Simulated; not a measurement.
## Electronic structure of C₂H₅GeO (doublet) in real space

```xyz
9

C    -0.5841    1.2575   -1.0755
C     0.4279    0.8149   -0.4549
Ge    0.3135   -0.9093    0.3632
O    -0.8536   -0.8993    1.6295
H    -0.5922    2.2708   -1.5784
H     1.3498    1.4096   -0.4066
H     1.7407   -1.2323    1.0344
H     0.0569   -1.9660   -0.6999
H    -1.7702   -0.7922    1.1712
```

Level of theory: SCF r2SCAN, Gaussian basis.

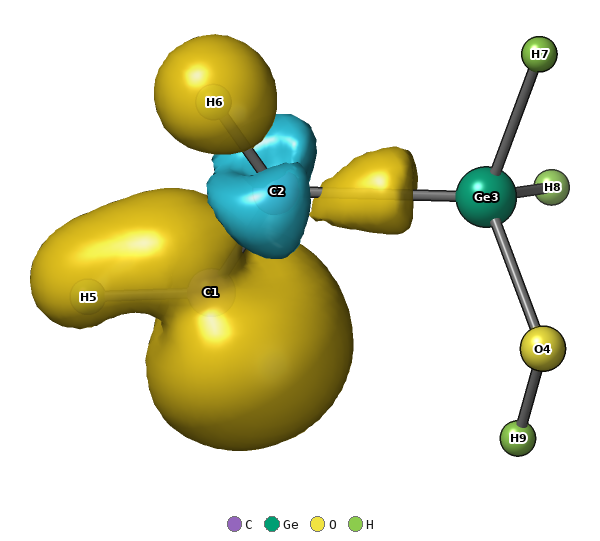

Figure 1. Isosurfaces of the spin density (α minus β) at +0.03 (yellow) and −0.03 e/Å³ (cyan), seen at a tilt.

### Describe the spin distribution.

The unpaired spin (1 electron) lies mostly on C1 (about 0.8) and H5 (about 0.1), in electrons by Hirshfeld's partition.

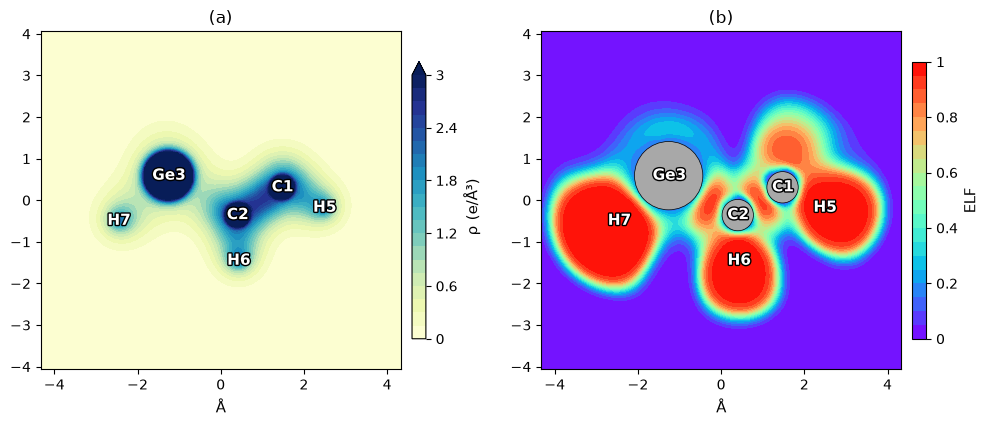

Figure 2. (a) electron density; (b) electron localisation function on the plane of atoms C2, C1 and H5. Grey discs cover the atomic cores in the ELF map.

### What does the map show?

- The section cuts through C, Ge and H sites.
- C–C (1.27 Å): ρ at the midpoint is about 2.6 e/Å³; the ELF peaks at about 0.90 between the atoms: a short, multiple covalent bond.
- C–Ge (1.91 Å): the density is about 0.92 e/Å³ at the midpoint; the ELF peaks at about 0.90 in the valence shell of C, 0.7 Å from its nucleus, and is about 0.65 at the midpoint.
- C–H (1.10 Å): the density is about 1.8 e/Å³ at the midpoint; the ELF climbs to about 1 towards the hydrogen, as it does in any bond to H; a covalent bond by its length.
- The ELF also peaks beside C1, away from the bonds: non-bonding electrons, paired or unpaired.

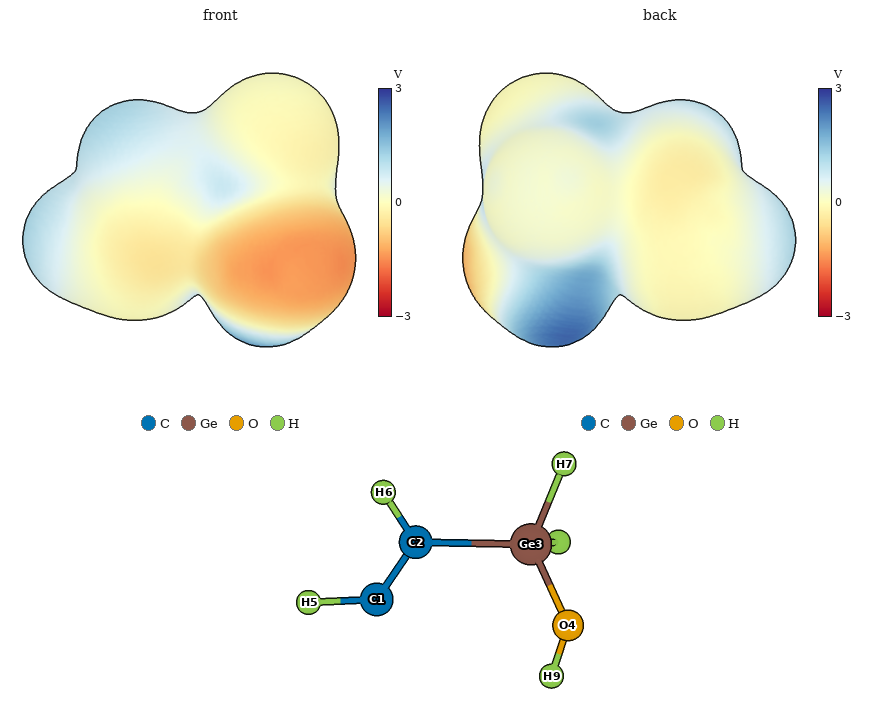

Figure 3. The molecular electrostatic potential painted on the density surface at 0.002 e/bohr³, seen from the front and from behind; red is negative and blue positive. The bare structure is drawn below in the same view.

### Which sites attract a positive test charge, and which a negative one?

A positive charge is drawn to the negative regions and a negative charge to the positive ones. The most negative region (about −1.4 V, or −32 kcal/mol for a unit charge) lies over O4, the most positive (about +2.5 V, or +58 kcal/mol for a unit charge) over H9. O4 is a likely acceptor of a hydrogen bond.

Run time: the run behind this (9 atoms in its input) took 7.6 s of wall time on one thread of Intel Xeon 6975P-C (Granite Rapids). The host was shared, and the program was a development build.
